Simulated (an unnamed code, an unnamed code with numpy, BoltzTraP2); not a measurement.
**Mg2SO (invented, alpha-NaFeO2 type): polar coupling, polarons and model mobilities**

Estimate the carrier mobilities of Mg2SO (invented, alpha-NaFeO2 type) from masses, dielectric constants, phonons and deformation potentials. The cell was relaxed beforehand at this level; its volume lies 6.2 % over that of the starting entry.

Calculated with the unnamed code; DFT PBE, scalar-relativistic, plane waves, PAW.

## Step 1: Starting point

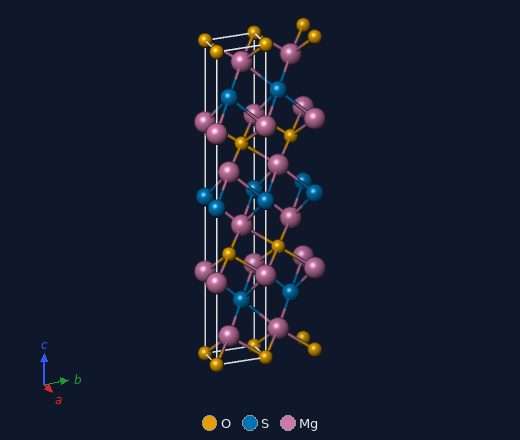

The cell as given, slightly off an axis (oxygen orange, sulfur blue, magnesium pink). 1×2×1 cells are drawn. This picture shows the conventional cell, with its axes. Bonds to atoms that aren't drawn are left out. Some periodic images of atoms are drawn too.

## Step 2: Tight relaxation

The runs that follow take small differences, which need a base closer to rest than an ordinary relaxation gives.

Input file input.yaml:

```yaml
crystal:
  lattice:
    - [1.6831351481, 0.9717585308, 5.5460111718]
    - [-1.6831351481, 0.9717585308, 5.5460111718]
    - [0.0, -1.9435170617, 5.5460111717]
  atoms:
    - { symbol: O, position: [1.0, 0.0, 0.0] }
    - { symbol: S, position: [0.5, 0.5, 0.5] }
    - { symbol: Mg, position: [0.2614700829, 0.2614700829, 0.2614700829] }
    - { symbol: Mg, position: [0.7385299171, 0.7385299171, 0.7385299171] }
kpoints:
  mp_grid: { grid: [9, 9, 9] }
hamiltonian:
  xc: pbe
scf:
  occupations: { method: fixed }
output:
  forces: true
  stress: true
  eigenvalues: true
relax:
  adjacent_minimum: "off"
  f_tol: 0.001
  max_steps: 60
  cell: { stress_tol: 0.01 }
```

Command:

```sh
$ dft run input.yaml --threads 2 --pin off --max-ram 5120MiB --backend cpu --events-out ev --progress --plain --runs-dir out
```

Numbers of over 12 decimals in the logs are rounded to 6 here.

The log of the run:

```text
[...]
cell:  # Å, volume = 54.4308 Å³
    - [1.683092, 0.971733, 5.546753]
    - [-1.683092, 0.971733, 5.546753]
    - [0, -1.943467, 5.546753]
  atoms:
    - { symbol: O, position: [1.0, 5.551115123125783e-17, 5.551115123125783e-17] }
    - { symbol: S, position: [0.500000, 0.500000, 0.500000] }
    - { symbol: Mg, position: [0.261471, 0.261471, 0.261471] }
    - { symbol: Mg, position: [0.738529, 0.738529, 0.738529] }
[key lines of the parts left out:]
SCF converged after 6 iterations
Free energy (F): -5321.980665 eV
Fermi energy:    8.215284 eV
P = ⅓ Tr σ = 0.0012 GPa (0.012 kbar)
```

Elapsed: 4.6 s, on 2 threads of Intel Xeon 6975P-C (Granite Rapids), shared host; peak memory 0.44 GiB.

Little changed from the start: no atom moved by 0.005 Å and no cell edge by 0.1 %.

Numbers from this step:

| Item | Value |
| --- | --- |
| free energy | -5321.9807 eV |
| pressure | 0.001169 GPa |
| energy per atom | -1330.4952 eV |
| volume per atom | 13.61 Å³ |
| VBM k | 0, 0, 0 |
| CBM k | 0, 0, 0 |
| gap on the ground-state mesh | 0.9519 eV |
| direct gap on the ground-state mesh | 0.9519 eV |

## Step 3: Curvature at the band edges

Central differences along 13 directions give the curvature at each extremum. Two step lengths are used, which the caption names.

Input file input.yaml:

```yaml
crystal:
  lattice:
    - [1.683091533, 0.9717333496, 5.546753128]
    - [-1.683091533, 0.9717333496, 5.546753128]
    - [0.0, -1.9434666994, 5.5467531279]
  atoms:
    - { symbol: O, position: [1.0, 0.0, 0.0] }
    - { symbol: S, position: [0.5, 0.5, 0.5] }
    - { symbol: Mg, position: [0.2614709177, 0.2614709177, 0.2614709177] }
    - { symbol: Mg, position: [0.7385290823, 0.7385290823, 0.7385290823] }
kpoints:
  mp_grid: { grid: [9, 9, 9] }
hamiltonian:
  xc: pbe
scf:
  occupations: { method: gaussian, width: 0.01 }
  n_extra_bands: 10
output:
  eigenvalues: true
  eigenstates:
    kpoints:
      - [0.0, 0.0, 0.0]
      - [0.002142979, -0.002142979, 0.0]
      - [0.001237249, 0.001237249, -0.002474499]
      - [0.007062345, 0.007062345, 0.007062345]
      - [0.002390182, -0.000640447, -0.001749735]
      - [0.000640447, -0.002390182, 0.001749735]
      - [0.006509147, 0.003478518, 0.004993832]
      - [-0.003478518, -0.006509147, -0.004993832]
      [... 98 more points cut here ...]
checkpoint:
  read: start.run
  write: ck
  compress: false
  write_wavefunctions: false
  write_every: 100000
```

The log of the run:

```text
Warning: checkpoint.read: basis.xc_grid differs: saved 2, current 1 (points along each axis for each point of the dense box; where the key is left out runs that use forces, runs that use the stress, dielectric runs by a finite field, finite-displacement phonons, runs of phonons.displacement_patterns under a GGA or a meta-GGA, phonons by method: dfpt, dielectric runs by the response, runs on support functions, runs on [...]
[...]
--- Band table (eV; the first three rows and the last of 85) ---
  k-point 0: bands = [... 12 lower, 5.3377, 6.6240, 8.2153, 8.2153, 9.1672, 14.0766, 16.4832, 16.4832, ... 6 higher]
  k-point 1: bands = [... 12 lower, 5.2793, 6.5453, 7.3466, 8.0300, 9.7654, 14.7570, 15.8535, 16.6193, ... 6 higher]
  k-point 2: bands = [... 12 lower, 5.1369, 5.7197, 6.3138, 7.6174, 10.9654, 14.1897, 14.9897, 16.9078, ... 6 higher]
  k-point 84: bands = [... 12 lower, 5.2583, 5.2888, 7.4142, 7.9970, 11.5151, 14.2275, 14.8890, 16.2260, ... 6 higher]
[key lines of the parts left out:]
SCF converged after 7 iterations
Free energy (F): -5321.980695 eV
Fermi energy:    8.691315 eV
```

Elapsed: 2.4 s, on 2 threads; peak memory 0.42 GiB; 4.5 s of CPU time.

This step gave:

- gap: 0.9519 eV
- least direct gap at the extrema: 0.9519 eV

Principal masses from central differences at 0.008 and 0.03 1/Å; none where several bands meet, where no mass tensor could be fitted or where the gap at the point is too small for a parabola. Band extrema:

| band | point | k1 | k2 | k3 | valleys in the zone | degeneracy | E - E_VBM (eV) | direct gap there (eV) | m1 (m_e) | m2 (m_e) | m3 (m_e) | DOS mass of one valley (m_e) | conductivity mass (m_e) | non-parabolicity (1/eV) |
| --- | --- | --- | --- | --- | --- | --- | --- | --- | --- | --- | --- | --- | --- | --- |
| conduction | Γ | 0 | 0 | 0 | 1 | 1 | 0.9519 | 0.9519 | 0.211 | 0.303 | 0.303 | 0.268 | 0.264 | - |
| valence | Γ | 0 | 0 | 0 | 1 | 2 | 0 | 0.9519 | - | - | - | - | - | - |

The refined gap is 0.952 eV, within a few meV of the value on the ground-state mesh.

## Step 4: Deformation potentials

Levels of different cells share no zero. Differences between bands need none; single edges are taken against a deep semicore band.

This step: DFT PBE, scalar-relativistic, plane waves, PAW (unnamed code with numpy post-processing).

This step gave:

```yaml
modulus_for_uniform_scaling_voigt: 97.4 GPa
conduction_volume_potential: -1.516 eV, from the deepest semicore band
valence_volume_potential: 0.186 eV, from the deepest semicore band
longitudinal_constants: 163.8, 163.8, 204.9 GPa, along x, y and z of the run's Cartesian frame, ions relaxed
effective_acoustic_potentials: 1.63, 6.42 eV, electrons and holes, as the scattering model takes them: the volume part, with a shear part where a uniaxial potential or b and d were obtained; below cubic symmetry the r.m.s. over the strain directions that were run, each counted once
bulk_modulus: 97.4 GPa
volume_deformation_potential_of_the_gap: -1.702 eV, dE_gap/dlnV
pressure_coefficient_of_the_gap: 16.3 meV/GPa
```

Central differences at +-0.005; hydro per unit volume strain; mean over a degenerate set; potential at the nuclei: smooth potential under a Gaussian of 0.2 Å, mean over atoms; neither reference gives absolute potentials. Deformation, by row:

| strain | band | point | kx (Å⁻¹) | ky (Å⁻¹) | kz (Å⁻¹) | dE/d(strain), from the electrostatic potential at the nuclei (eV) | the same from the deepest semicore band (eV) | lowest branch less the mean (eV) | highest branch less the mean (eV) |
| --- | --- | --- | --- | --- | --- | --- | --- | --- | --- |
| hydro | conduction | Γ | 0 | 0 | 0 | - | -1.516 | - | - |
| hydro | valence | Γ | 0 | 0 | 0 | - | 0.186 | 0 | 0 |
| xx | conduction | Γ | 0 | 0 | 0 | - | -1.331 | - | - |
| xx | valence | Γ | 0 | 0 | 0 | - | -3.288 | -4.542 | 4.542 |
| zz | conduction | Γ | 0 | 0 | 0 | - | -1.885 | - | - |
| zz | valence | Γ | 0 | 0 | 0 | - | 7.134 | 0 | 0 |

One per cent more volume, by uniform scaling, moves the gap of 0.95 eV by -17 meV.

## Step 5: Zone-centre phonons and dielectric response

The response to fields and displacements at Γ gives ε∞, the Born charges and the optical modes.

This step: DFT PBE, scalar-relativistic, plane waves, PAW (unnamed code).

input.yaml, the sections that differ from step 3:

```yaml
scf:
  occupations: { method: fixed }
output:
  eigenvalues: true
phonons:
  method: dfpt
  dielectric: true
  rigid_motions: translations
# crystal, kpoints, hamiltonian: as in step 3
# checkpoint: removed
```

The log of the run:

```text
[...]
Crystal: 4 atoms, lattice volume = 54.431 Å³
Basis set: ecut = 420 eV, 1075 PW (Γ), exchange–correlation on 80×80×80 points (8 copies of the dense FFT grid, shifted against one another)
Bands: 20, of which v1, the nominal top of the filled ones, is band 16 counted from 1 (15 counted from 0)
Symmetry: 12 space group operations
k-points: 205 of 729 (irreducible under 2 space group operations, time reversal used)
[...]
optical modes at Γ + LO–TO along q̂ = [1.0000, 0.0000, 0.0000]:
      ω (cm⁻¹)  modes    IR ((D/Å)²/amu)
[...]
optical modes at Γ + LO–TO along q̂ = [0.0000, 1.0000, 0.0000]:
      ω (cm⁻¹)  modes    IR ((D/Å)²/amu)
[...]
optical modes at Γ + LO–TO along q̂ = [0.0000, 0.0000, 1.0000]:
      ω (cm⁻¹)  modes    IR ((D/Å)²/amu)
[...]
263.87      2            19.3638
        382.99      1             0.3013
        422.45      1             0.0000
        511.80      1            21.4018
[key lines of the parts left out:]
SCF converged after 8 iterations
Free energy (F): -5321.980665 eV
Fermi energy:    8.215281 eV
```

The job ended after 97 s (2 threads; peak memory 1.2 GiB; 3.2 min of CPU time).

This step gave:

- point group: -3m

ε∞:

```
4.73 0.00 0.00
0.00 4.73 0.00
0.00 0.00 4.61
```

ε₀ (ions relaxed, fixed cell):

```
24.05  0.00  0.00
 0.00 24.05  0.00
 0.00  0.00 16.00
```

Born charge (rows field, columns displacement) (e), principal values of the symmetric part by kind of site:

| atom | atoms with these values | low | middle | high | mean |
| --- | --- | --- | --- | --- | --- |
| O1 | 1 | -2.55 | -2.25 | -2.25 | -2.35 |
| S2 | 1 | -2.02 | -2.02 | -1.95 | -2.00 |
| Mg3 | 2 | 2.14 | 2.14 | 2.25 | 2.17 |

In full for Mg3:

```
2.14 0.00 0.00
0.00 2.14 0.00
0.00 0.00 2.25
```

Transverse modes. Lines of the infrared spectrum (strongest = 100):

| position (cm⁻¹) | label | IR intensity ((D/A)^2/amu), degenerate modes summed, relative |
| --- | --- | --- |
| 161 | Eu | 88 |
| 206 | Eg | 0.0 |
| 264 | Eu | 92 |
| 271 | A2u | 100 |
| 388 | A2u | 3.2 |
| 422 | A1g | 0.0 |

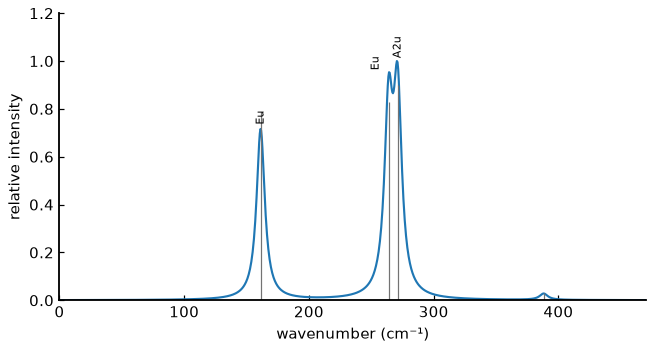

The infrared spectrum, broadened with Lorentzians of width 8 cm⁻¹; bars mark the lines.

No LO-TO term; unit eigenvectors of the mass-weighted matrix. Modes at Γ, with each element's share of the kinetic energy:

| mode | frequency (cm⁻¹) | symmetry | O % | S % | Mg % |
| --- | --- | --- | --- | --- | --- |
| 1 | 0.0 | - | 17 | 33 | 50 |
| 2 | 0.0 | - | 17 | 33 | 50 |
| 3 | 0.0 | - | 17 | 33 | 50 |
| 4 | 161.3 | Eu | 83 | 6 | 11 |
| 5 | 161.3 | Eu | 83 | 6 | 11 |
| 6 | 205.8 | Eg | 0 | 0 | 100 |
| 7 | 205.8 | Eg | 0 | 0 | 100 |
| 8 | 263.9 | Eu | 0 | 61 | 39 |
| 9 | 263.9 | Eu | 0 | 61 | 39 |
| 10 | 271.1 | A2u | 28 | 23 | 48 |
| 11 | 388.2 | A2u | 55 | 44 | 1 |
| 12 | 422.4 | A1g | 0 | 0 | 100 |

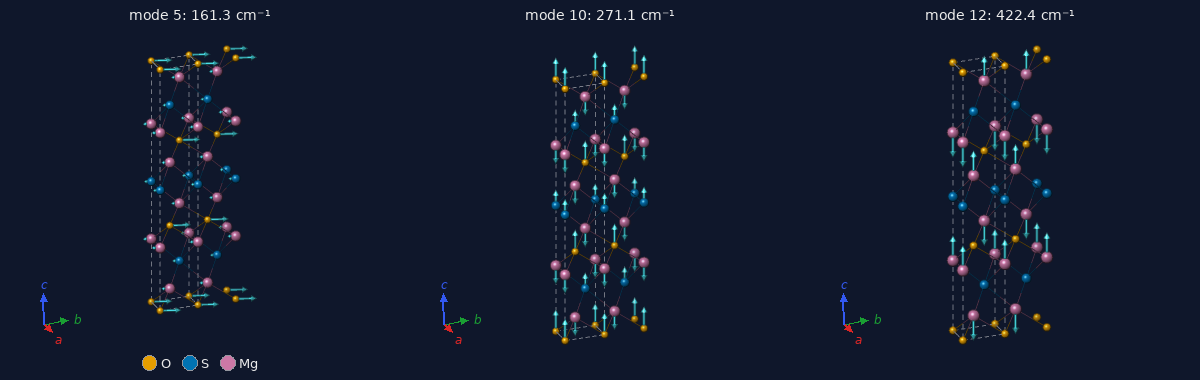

Displacement patterns of modes 5, 10 and 12 at Γ; arrows are exaggerated. Bonds to atoms that aren't drawn are left out. 1×2×1 conventional cells are drawn. Some periodic images of atoms are drawn too.

The ions raise the dielectric constant from 4.69 to 21.4, as means over the axes. At Γ itself the modes leave out the LO-TO term; with it the longitudinal polar modes lie above their transverse partners.

## Step 6: Polaron and mobility models

The masses and dielectric data now enter closed formulas: Feynman's polaron for polar coupling, and, with the potentials and the stiffness, relaxation times for acoustic, polar and impurity scattering.

This step: DFT PBE, scalar-relativistic, plane waves, PAW (unnamed code with numpy post-processing).

Numbers from this step:

```
electron hydrogenic level : 7.88 meV, effective-mass donor or acceptor, conductivity mass and static constant
electron bohr radius      : 42.8 Å
hole hydrogenic level     : 30.6 meV, effective-mass donor or acceptor, conductivity mass and static constant
hole bohr radius          : 11 Å
Wannier exciton binding   : 130, 6.27 meV, with eps_inf and with eps_static
```

Parabolic valleys; elastic rates added, polar scattering with in-scattering (Rode's ladder). Electrons at 300 K, model:

| n = N_ionised (cm^-3) | mobility (cm²/Vs) | \|S\| (uV/K) | conductivity (S/cm) | power factor (uW/cm K²) |
| --- | --- | --- | --- | --- |
| 1.00e15 | 227 | 866 | 0.0364 | 0.0272 |
| 1.00e16 | 226 | 667 | 0.362 | 0.161 |
| 1.00e17 | 218 | 471 | 3.5 | 0.775 |
| 1.00e18 | 187 | 278 | 30 | 2.32 |
| 1.00e19 | 125 | 117 | 201 | 2.77 |
| 1.00e20 | 164 | 33 | 2620 | 2.88 |

Isotropic Froehlich model, one effective LO mode; binding, v, w, mass and radius near 0 K, while the mobility takes v and w at 300 K. Polarons, by row:

| carrier | Froehlich alpha | alpha hw (meV) | Feynman binding energy (meV) | v | w | model mass v²/w² (band masses) | radius (Å) | Hellwarth mobility at 300 K (cm²/Vs) |
| --- | --- | --- | --- | --- | --- | --- | --- | --- |
| electron | 1.33 | 76.3 | 78 | 3.1 | 2.77 | 1.25 | 34.4 | 94.5 |
| hole | 3.5 | 201 | 213 | 3.5 | 2.41 | 2.1 | 7.62 | 5.24 |

300 K, model. The mobility, electron, mobility by carriers:

| carriers (cm^-3) | mobility, electron, mobility (cm²/Vs) |
| --- | --- |
| 1.0e15 | 227 |
| 1.0e16 | 226 |
| 1.0e17 | 218 |
| 1.0e18 | 187 |
| 1.0e19 | 125 |
| 1.0e20 | 164 |

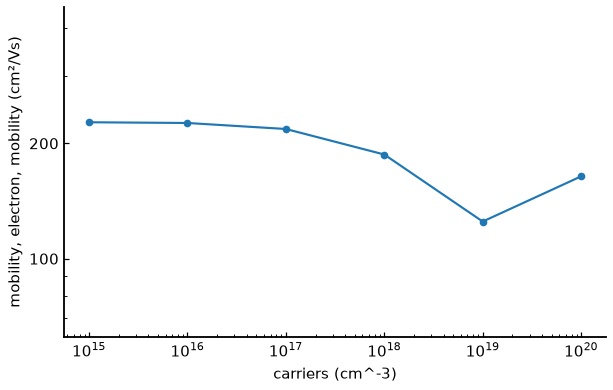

Mobility, electron, mobility against carriers.

Models at n = N_ionised = 1e16 cm^-3; no intervalley or optical deformation scattering. Table of electron mobility by temperature; values in cm²/Vs:

| temperature (K) | Hellwarth polaron | acoustic | polar optical | impurity | total |
| --- | --- | --- | --- | --- | --- |
| 100 | 3520 | 5.8e5 | 26700 | 51600 | 14800 |
| 150 | 538 | 3.2e5 | 2780 | 82900 | 2560 |
| 200 | 221 | 2.0e5 | 833 | 1.2e5 | 812 |
| 300 | 94.5 | 1.1e5 | 227 | 1.9e5 | 226 |
| 400 | 62.7 | 72400 | 116 | 2.8e5 | 115 |
| 500 | 49 | 51800 | 77.4 | 3.7e5 | 77.2 |
| 700 | 36.7 | 31300 | 50.2 | 5.7e5 | 50.1 |

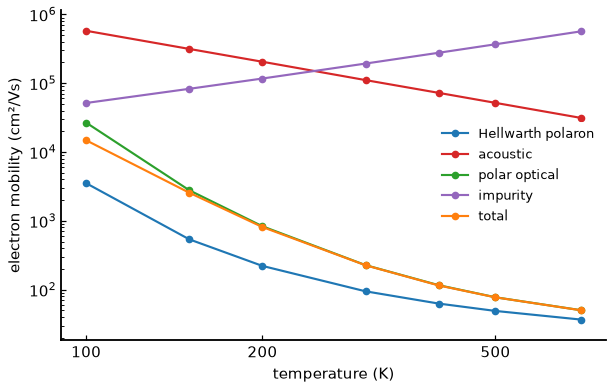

Electron mobility against temperature.

Models at n = N_ionised = 1e16 cm^-3; no intervalley or optical deformation scattering. Table of hole mobility, Hellwarth polaron by temperature:

| temperature (K) | hole mobility, Hellwarth polaron (cm²/Vs) |
| --- | --- |
| 100 | 197 |
| 150 | 29.9 |
| 200 | 12.2 |
| 300 | 5.24 |
| 400 | 3.56 |
| 500 | 2.88 |
| 700 | 2.29 |

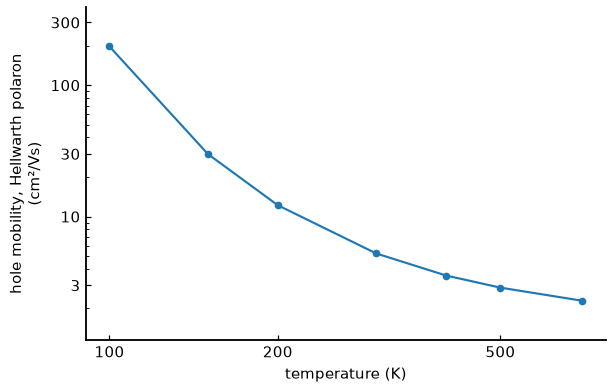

Hole mobility, Hellwarth polaron, plotted against temperature.

Formulas: α = (e²/4πε₀ħ)(1/ε∞ − 1/ε₀)√(m/2ħω) with the density-of-states mass of one valley; Feynman's variational v and w at temperature (Ōsaka), with Hellwarth's mobility on the conductivity mass; acoustic rate ∝ D² kT g(E)/C; Brooks–Herring impurities; elastic rates added at each energy, and the polar term solved with its in-scattering on Rode's ladder of energies E ± ħω; hydrogenic level 13.6 eV · m/ε₀² on the conductivity mass. The relaxation-time rows were computed again from the same inputs, since a first pass had left out the in-scattering and read low.

The models took:

| Item | Value |
| --- | --- |
| masses from | DFT PBE, scalar-relativistic, plane waves, PAW  |
| coupling from | DFT PBE, scalar-relativistic, plane waves, PAW  |
| ε∞ | 4.688  |
| ε static | 21.37  |
| LO energy | 57.53 meV, effective (Hellwarth-Biaggio B) |
| longitudinal modulus | 177.5 GPa |
| potential reference | deepest semicore band  |
| electron DOS mass | 0.268 m_e, one valley and band |
| electron conductivity mass | 0.264 m_e |
| electron valleys or bands | 1  |
| electron deformation potential | 1.63 eV (0.5 at least) |
| hole DOS mass | 1.86 m_e, one valley and band |
| hole conductivity mass | 1.03 m_e |
| hole valleys or bands | 2  |

## Step 7: Summary of results

```
electron polaron                           : α = 1.33, binding 78 meV, Hellwarth mobility (polar modes) 94.5 cm²/Vs at 300 K
hole polaron                               : α = 3.5, binding 213 meV, Hellwarth mobility (polar modes) 5.24 cm²/Vs at 300 K
electron mobility, model, 300 K, 1e17 cm⁻³ : 218 cm²/Vs
electron hydrogenic level                  : 7.88 meV, effective-mass donor or acceptor, conductivity mass and static constant
electron bohr radius                       : 42.8 Å
hole hydrogenic level                      : 30.6 meV, effective-mass donor or acceptor, conductivity mass and static constant
hole bohr radius                           : 11 Å
Wannier exciton binding                    : 130, 6.27 meV, with eps_inf and with eps_static
```

What this shows: The relaxation-time mobilities include in-scattering, computed again from the inputs after a first pass without it. Both carriers couple with intermediate strength, and form large polarons of raised mass. No relaxation-time mobility is given for the hole: its polar coupling is too strong for a scattering picture. The continuum model cannot tell whether a carrier traps itself on a few atoms, as holes do in many halides and oxides. Two models stand side by side: the polaron model dresses the carrier and counts polar modes alone, while the relaxation-time model keeps the bare mass and adds acoustic and impurity scattering, so their mobilities need not agree. Hellwarth's formula also reads low where kT is well under the phonon energy, by about 3kT/2ħω. For electrons at 300 K and 1e16 cm⁻³ the polar optical scattering limits the model's mobility. These are closed-form models on parabolic, isotropic bands, good for trends. They leave out intervalley, optical deformation and piezoelectric scattering, so where polar coupling is weak the mobilities can be several times too high, for holes up to ten times. Semilocal functionals usually give gaps that are too small, and light masses that are too light along with them. The structure was built on a prototype and is not known to exist; its stability against other structures was not tested. Heavy hole masses rest on level differences of a few meV, which the changing plane-wave count disturbs at this cutoff; they can be off by a quarter. Below cubic symmetry pressure strains the axes unequally, so the pressure coefficient is built from the potentials along the axes and differs from −a/B.

[Launcher and loader lines and one remark on files are left out of these logs.]

[Logs are printed without paths, hosts, clocks, repeated set-up lines and the standing remarks that a program may print on its own settings, such as how far it seeks lower states.]

[Hosts, paths, dates, database ids (printed as entryN), source tags and the programs' standing remarks are cut or masked in the printed files.]
